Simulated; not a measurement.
# Pair distribution of K₂Na₂Ca₂Mg₉Al₄Fe₂Si₁₅O₅₁ glass

A K₂Na₂Ca₂Mg₉Al₄Fe₂Si₁₅O₅₁ glass at 2.80 g/cm³. The cell comes from a melt at 3000 K, run with Guillot and Sator's pair potential (2007) with the boron terms of Wang and co-workers (2018) and cooled to 300 K at 100 K/ps; the structure is a snapshot at 300 K. g(r) compares the number of pairs at each distance with that of a uniform spread of atoms; distances are smeared by 0.05 Å. Other pairs aren't drawn.

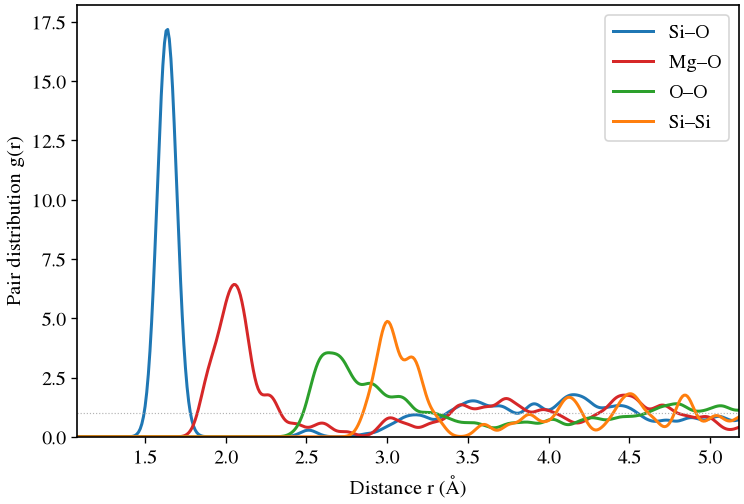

The Si–O bonds average 1.64 Å, with a spread of 0.03 Å, and no Si–O pair lies between 1.74 and 2.50 Å, so neighbours can be counted without a choice of cutoff: every Si atom has four. The first O–O peak is at 2.66 Å, 1.62 times the bond length; in a regular tetrahedron the edge is 1.63 times the distance from the centre to a corner. The Mg–O bonds average 2.14 Å, with a spread of 0.20 Å. Any cutoff between 2.75 and 2.96 Å counts the same neighbours: 5.22 for each Mg atom on average. The curves end at 5.2 Å, half the width of the periodic box.

Values given without a source come from calculations.

Run time: 53 s on 8 threads of Arm Neoverse V2, shared host (SCF, PBE, spin-polarised, K2Na2Ca2Mg9Al4Fe2Si15O51, 87 atoms, k-mesh 1×1×1, cutoff 420 eV).
